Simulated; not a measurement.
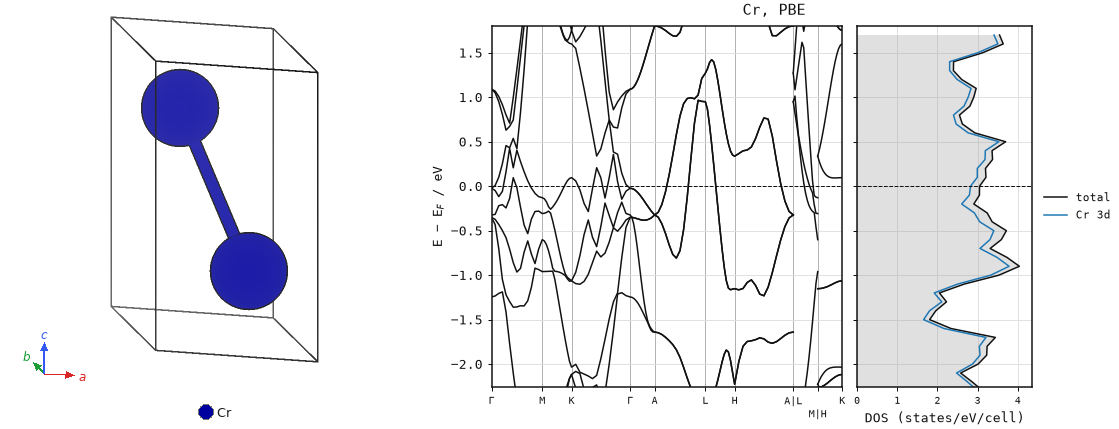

Band structure and density of states, beside the structure. Energies are counted from the Fermi level. The partial curves are projected on Löwdin-orthogonalised atomic shells.

System: Cr, space group P6_3/mmc (No. 194), 2 atoms in the cell, hcp type.

Method: DFT PBE, scalar-relativistic, plane waves, PAW, spin-polarised, 18×18×10 k mesh, 600 eV cutoff.

Metal, semiconductor or insulator?

Answer. A metal: 4 bands cross the Fermi level along this path.

Some starting moments didn't survive the run.

Run time: the run behind this (2 atoms in its input, 2 SCF iterations) needed 18 s on 2 threads (processor not recorded). The program was a development build.
